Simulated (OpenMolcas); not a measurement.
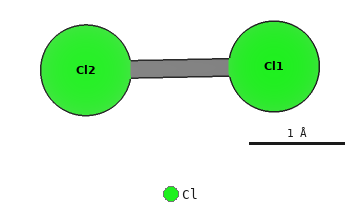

Figure 1. The input geometry (ball-and-stick view, seen at an oblique angle; atoms are numbered from 1 in the order of the input). Bond lengths as drawn: Cl–Cl 1.98 Å.

# Cl2: excited-state calculation (part 1 of 3)

- system: Cl2, SMILES ClCl
- method: CASSCF/ANO-L-VDZP (OpenMolcas 26.06)

The geometry comes from this level: PBE0-D4/def2-TZVP.

## The input
```
&gateway
  coord
  2
  angstrom
  Cl       0.845690      -0.281600       0.433600
  Cl      -0.845690       0.281600      -0.433600
  basis = ANO-L-MB
  group = NoSym

&seward

&rasscf
  fileorb = $CurrDir/step1.ScfOrb
  spin = 1
  nactel = 10 0 0
  inactive = 12
  ras2 = 6
  ciroot = 3 3 1
  orblisting = Nothing
>>> COPY $Project.RunFile RUNFIL1
>>> COPY $Project.RasOrb INPORB

&gateway
  coord
  2
  angstrom
  Cl       0.845690      -0.281600       0.433600
  Cl      -0.845690       0.281600      -0.433600
  basis = ANO-L-VDZP
  group = NoSym
  ricd

&seward
>>> COPY $Project.RunFile RUNFIL2

&expbas

&rasscf
  fileorb = $Project.ExpOrb
  spin = 1
  nactel = 10 0 0
  inactive = 12
  ras2 = 6
  ciroot = 3 3 1
  orblisting = Nothing
  orbappear = Compact
```

Run on 1 thread of Arm Neoverse V2, 24 GiB of memory available, shared host.

Command:
```bash
export MOLCAS_MEM=1860
pymolcas step2.input > step2.log
```

## Log
```
--- Start Module: gateway ---

                                              &GATEWAY

                       available to each process: 1.9 GB of memory, 1 thread

++    Symmetry information:
      ---------------------

                    Character Table for C1

                             E
                    a        1  x, y, xy, Rz, z, xz, Ry, yz, Rx, I
--

++    Basis set information:
      ----------------------

      Basis set label: CL.ANO-L...3S2P.

      Electronic valence basis set:
      ------------------
      Associated Effective Charge  17.000000 au
      Associated Actual Charge     17.000000 au
      Nuclear Model: Point charge

      Shell  nPrim  nBasis  Cartesian Spherical Contaminant
         s      17       3        X
         p      12       2        X
--

++    Molecular structure info:
      -------------------------

                    ************************************************
                    **** Cartesian Coordinates / bohr, angstrom ****
                    ************************************************

     Center  Label                x              y              z                     x              y              z
        1      CL1              1.598122      -0.532147       0.819385              0.845690      -0.281600       0.433600
        2      CL2             -1.598122       0.532147      -0.819385             -0.845690       0.281600      -0.433600
--

            Nuclear Potential Energy             77.14413256 au

--- Stop Module: gateway /rc=_RC_ALL_IS_WELL_ ---

--- Start Module: seward ---

                                              &SEWARD

                       available to each process: 1.9 GB of memory, 1 thread

               SEWARD will generate:
                  Multipole Moment integrals up to order  2
                  Kinetic Energy integrals
                  Nuclear Attraction integrals (point charge)
                  One-Electron Hamiltonian integrals
                  Velocity integrals
                  Orbital angular momentum around ( -0.0000   0.0000   0.0000 )
                  Velocity quadrupole around ( -0.0000   0.0000   0.0000 )
                  Two-Electron Repulsion integrals

                   Integrals are discarded if absolute value <: 1.00E-14
                   Integral cutoff threshold is set to       <: 1.00E-16

            Nuclear Potential Energy             77.14413256 au

      Basis set specifications :
      Symmetry species         a
      Basis functions           18

--- Stop Module: seward /rc=_RC_ALL_IS_WELL_ ---

--- Start Module: rasscf ---

                                              &RASSCF

                       available to each process: 1.9 GB of memory, 1 thread

      Header of the ONEINT file:
      --------------------------

      OrdInt status: non-squared

      Cartesian coordinates in angstrom:
      -----------------------------------------------------
      No.  Label        X            Y            Z
      -----------------------------------------------------
       1   CL1        0.84569000  -0.28160000   0.43360000
       2   CL2       -0.84569000   0.28160000  -0.43360000
      -----------------------------------------------------
      Nuclear repulsion energy =   77.14413256

++    Wave function specifications:
      -----------------------------

      Number of closed shell electrons          24
      Number of electrons in active shells      10
      Max number of holes in RAS1 space          0
      Max nr of electrons in RAS3 space          0
      Number of inactive orbitals               12
      Number of active orbitals                  6
      Number of secondary orbitals               0
      Spin quantum number                      0.0
      State symmetry                             1
--

++    Orbital specifications:
      -----------------------

      Symmetry species                           1
                                                 a
      Frozen orbitals                            0
      Inactive orbitals                         12
      Active orbitals                            6
      RAS1 orbitals                              0
      RAS2 orbitals                              6
      RAS3 orbitals                              0
      Secondary orbitals                         0
      Deleted orbitals                           0
      Number of basis functions                 18
--

++    CI expansion specifications:
      ----------------------------

      Number of CSFs                            21
      Number of spin combinations               21
      Number of determinants                    36
      Number of root(s) required                 3
      Root chosen for geometry opt.              3
      CI roots used                              1     2     3
      weights                                0.333 0.333 0.333
      highest root included in the CI            3
      max. size of the explicit Hamiltonian     21
--

++    Optimization specifications:
      ----------------------------

      RASSCF algorithm: Conventional
      Maximum number of macro iterations       200
      Maximum number of SX iterations          100
      Threshold for RASSCF energy            1.000E-08
      Threshold for max MO rotation          1.000E-01
      Threshold for max BLB element          1.000E-04
      Level shift parameter                  5.000E-01
      Make Quasi-Newton update
--

      The MO-coefficients are taken from the file:
      step1.ScfOrb
      Title: SCF orbitals

      Total molecular charge    0.00

      ************************************************************************************************************************
      *                                            Wave function control section                                             *
      ************************************************************************************************************************

                                         RASSCF iterations: Energy and convergence statistics
                                         ----------------------------------------------------

          iter iter root      energy       change     param      element    value   shift minimum  type update hh:mm:ss
 Nr of preliminary CI iterations:   1
        1   1    4    0  -918.83288729    0.00E+00   1.59E-01*  12  18 1 -2.28E-02*  0.00   0.00    SX    NO    0:00:00
        2   1    3    0  -918.83536491   -2.48E-03* -1.42E-02   12  18 1  5.72E-03*  0.00   0.00    SX    NO    0:00:00
        3   1    3    0  -918.83542173   -5.68E-05* -6.25E-03   12  18 1  7.96E-04*  0.00   0.00    SX    NO    0:00:00
        4   1    3    0  -918.83542635   -4.62E-06* -1.70E-03   12  18 1  3.31E-04*  0.00   0.00    SX    NO    0:00:00
        5   1    3    0  -918.83542677   -4.18E-07* -7.36E-04   12  18 1  9.18E-05   0.00   1.43    LS   YES    0:00:00
        6   1    2    0  -918.83542681   -4.21E-08*  3.08E-05   12  18 1 -1.20E-05   0.00   1.00    QN   YES    0:00:00
        7   1    2    0  -918.83542681   -1.81E-10  -2.66E-06   12  18 1  1.17E-06   0.00   0.91    QN   YES    0:00:00
      Convergence after  7 iterations
        8   1    2    0  -918.83542681   -2.27E-13  -2.66E-06    6  18 1  5.39E-09   0.00   0.91    QN   YES    0:00:00

      ************************************************************************************************************************
                                                      Wave function printout:
                       occupation of active orbitals, and spin coupling of open shells (u,d: Spin up or down)
      ************************************************************************************************************************

      Note: transformation to natural orbitals
      has been made, which may change the order of the CSFs.

      printout of CI-coefficients larger than  0.05 for root  1
      energy=    -918.936570
      conf/sym  111111     Coeff  Weight
             1  222220  -0.98410 0.96846
            21  022222   0.16887 0.02852

      printout of CI-coefficients larger than  0.05 for root  2
      energy=    -918.784855
      conf/sym  111111     Coeff  Weight
             2  2222ud  -0.12123 0.01470
             3  222u2d   0.96500 0.93123
            18  u2d222  -0.23072 0.05323

      printout of CI-coefficients larger than  0.05 for root  3
      energy=    -918.784855
      conf/sym  111111     Coeff  Weight
             2  2222ud  -0.96500 0.93123
             3  222u2d  -0.12123 0.01470
            20  ud2222   0.23072 0.05323

      Natural orbitals and occupation numbers for root  1
      sym 1:   1.942963   1.999799   1.999799   1.997178   1.997178   0.063083

      Natural orbitals and occupation numbers for root  2
      sym 1:   1.945925   2.000000   1.945925   1.054075   2.000000   1.054075

      Natural orbitals and occupation numbers for root  3
      sym 1:   1.945925   1.945925   2.000000   2.000000   1.054075   1.054075

      ************************************************************************************************************************
      *                                                    Final results                                                     *
      ************************************************************************************************************************

++    Final optimization conditions:
      ------------------------------

      Average CI energy                            -918.83542681
      RASSCF energy for state  3                   -918.78485545
      Super-CI energy                                -0.00000000
      RASSCF energy change                           -0.00000000
      Max change in MO coefficients              -1.740E-06
      Max non-diagonal density matrix element    -2.658E-06
      Maximum BLB matrix element                  5.390E-09
      (orbital pair   6,  18 in symmetry   1)
      Norm of electronic gradient            3.197E-03
--

      Final state energy(ies):
      ------------------------

::    RASSCF root number  1 Total energy:   -918.93656953
::    RASSCF root number  2 Total energy:   -918.78485545
::    RASSCF root number  3 Total energy:   -918.78485545
      Von Neumann Entropy (Root   1) =  0.20219

      Mulliken population analysis for root number:  1
      -----------------------------------------------

++    Molecular charges:
      ------------------

      Mulliken charges per centre
      ---------------------------

                CL1     CL2
      Total   17.0000 17.0000

      N-E     -0.0000 -0.0000

      Total electronic charge=   34.000000

      Total            charge=   -0.000000
--

      Expectation values of various properties for root number:  1
      -----------------------------------------------------------

++    Molecular properties:
      ---------------------

      Charge (e):
                      =   -0.0000
      Dipole Moment (debye):
      Origin of the operator (angstrom)=   -0.0000    0.0000    0.0000
                   X=  3.3350E-14               Y= -1.7245E-14               Z=  8.6468E-15           Total=  3.8527E-14
      Quadrupole Moment (debye*angstrom):
      Origin of the operator (angstrom)=   -0.0000    0.0000    0.0000
                  XX= -2.5122E+01              XY= -4.4900E-01              XZ=  6.9137E-01              YY= -2.6321E+01
                  YZ= -2.3021E-01              ZZ= -2.6116E+01
      In traceless form (debye*angstrom)
                  XX=  1.0964E+00              XY= -6.7351E-01              XZ=  1.0370E+00              YY= -7.0194E-01
                  YZ= -3.4532E-01              ZZ= -3.9450E-01
--

      LoProp population analysis for root number:  1
      -----------------------------------------------

++    LoProp analysis:
      ----------------

++    Static properties:
      ------------------

      LoProp Charges per center

                   CL1      CL2
      Nuclear     17.0000  17.0000
      Electronic -17.0000 -17.0000

      Total       -0.0000  -0.0000
--

      Natural Bond Order analysis for root number:  1

++    Natural Bond Order analysis
      ---------------------------
      Based on LoProp computed density
      -------------------------------------------------------------------------------------
      Atom A       Atom B       Bond Order
      -------------------------------------------------------------------------------------
      NBO located      0.979 non-bonded electrons on atom CL1
      NBO located      0.999 non-bonded electrons on atom CL1
      NBO located      1.000 non-bonded electrons on atom CL1
      NBO located      1.000 non-bonded electrons on atom CL1
      NBO located      1.000 non-bonded electrons on atom CL1
      NBO located      1.000 non-bonded electrons on atom CL1
      NBO located      0.979 non-bonded electrons on atom CL2
      NBO located      0.999 non-bonded electrons on atom CL2
      NBO located      1.000 non-bonded electrons on atom CL2
      NBO located      1.000 non-bonded electrons on atom CL2
      NBO located      1.000 non-bonded electrons on atom CL2
      NBO located      1.000 non-bonded electrons on atom CL2
      The remaining    5.034 electrons are to be considered as diffuse
--

--

      Von Neumann Entropy (Root   2) =  1.05094

      Mulliken population analysis for root number:  2
      -----------------------------------------------

++    Molecular charges:
      ------------------

      Mulliken charges per centre
      ---------------------------

                CL1     CL2
      Total   17.0000 17.0000

      N-E     -0.0000 -0.0000

      Total electronic charge=   34.000000

      Total            charge=   -0.000000
--

      Expectation values of various properties for root number:  2
      -----------------------------------------------------------

++    Molecular properties:
      ---------------------

      Charge (e):
                      =   -0.0000
      Dipole Moment (debye):
      Origin of the operator (angstrom)=   -0.0000    0.0000    0.0000
                   X= -2.0451E-13               Y=  7.0051E-14               Z= -9.6925E-14           Total=  2.3691E-13
      Quadrupole Moment (debye*angstrom):
      Origin of the operator (angstrom)=   -0.0000    0.0000    0.0000
                  XX= -2.6724E+01              XY= -1.3031E-01              XZ= -5.2163E-01              YY= -2.5821E+01
                  YZ=  9.8612E-01              ZZ= -2.5291E+01
      In traceless form (debye*angstrom)
                  XX= -1.1684E+00              XY= -1.9546E-01              XZ= -7.8244E-01              YY=  1.8613E-01
                  YZ=  1.4792E+00              ZZ=  9.8225E-01
--

      LoProp population analysis for root number:  2
      -----------------------------------------------

++    LoProp analysis:
      ----------------

++    Static properties:
      ------------------

      LoProp Charges per center

                   CL1      CL2
      Nuclear     17.0000  17.0000
      Electronic -17.0000 -17.0000

      Total       -0.0000  -0.0000
--

      Natural Bond Order analysis for root number:  2

++    Natural Bond Order analysis
      ---------------------------
      Based on LoProp computed density
      -------------------------------------------------------------------------------------
      Atom A       Atom B       Bond Order
      -------------------------------------------------------------------------------------
      NBO located      0.923 non-bonded electrons on atom CL1
      NBO located      0.998 non-bonded electrons on atom CL1
      NBO located      1.000 non-bonded electrons on atom CL1
      NBO located      1.000 non-bonded electrons on atom CL1
      NBO located      1.000 non-bonded electrons on atom CL1
      NBO located      1.000 non-bonded electrons on atom CL1
      NBO located      0.923 non-bonded electrons on atom CL2
      NBO located      0.998 non-bonded electrons on atom CL2
      NBO located      1.000 non-bonded electrons on atom CL2
      NBO located      1.000 non-bonded electrons on atom CL2
      NBO located      1.000 non-bonded electrons on atom CL2
      NBO located      1.000 non-bonded electrons on atom CL2
      The remaining    4.804 electrons are to be considered as diffuse
--

--

      Von Neumann Entropy (Root   3) =  1.05094

      Mulliken population analysis for root number:  3
      -----------------------------------------------

++    Molecular charges:
      ------------------

      Mulliken charges per centre
      ---------------------------

                CL1     CL2
      Total   17.0000 17.0000

      N-E     -0.0000  0.0000

      Total electronic charge=   34.000000

      Total            charge=   -0.000000
--

      Expectation values of various properties for root number:  3
      -----------------------------------------------------------

++    Molecular properties:
      ---------------------
```

Time and hardware: the OpenMolcas run behind this (2 atoms in its input) took 5.1 s on one thread of Arm Neoverse V2. The machine was shared with other jobs.
